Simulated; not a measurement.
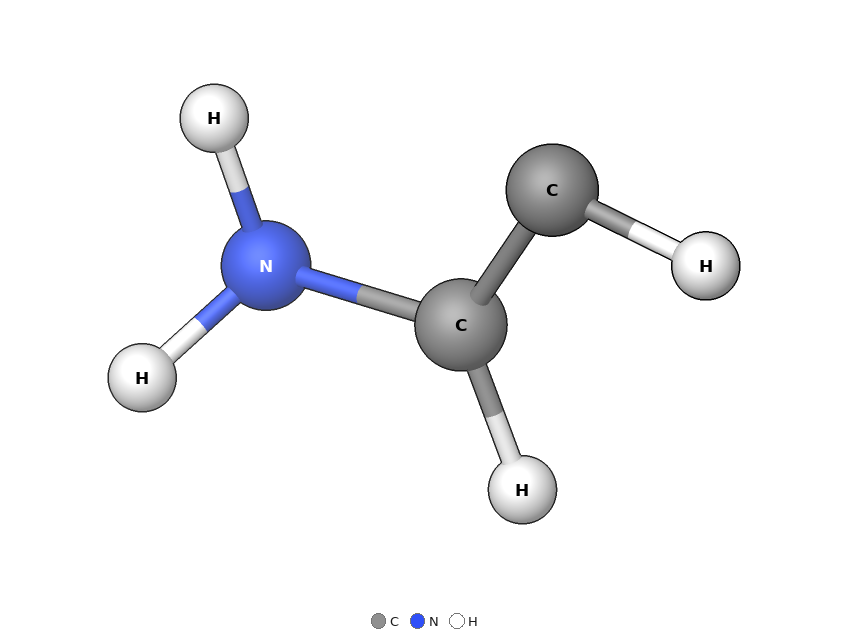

The species has charge −1 and is a spin singlet. Computed geometry: PBE0-D4/def2-TZVPD optimisation. No frequency run is at hand to confirm it as a minimum. Level of theory: RKS PBE0-D4/def2-TZVPD.

What does the calculation give?

The species is C2H4N(-).
- dispersion correction: −8.5 kJ/mol

Run time: the PBE0-D4/def2-TZVPD run behind this (7 atoms in its input) took 19 s (wall time) on 2 threads of Arm Neoverse V2. The host was shared, and the program was a development build.
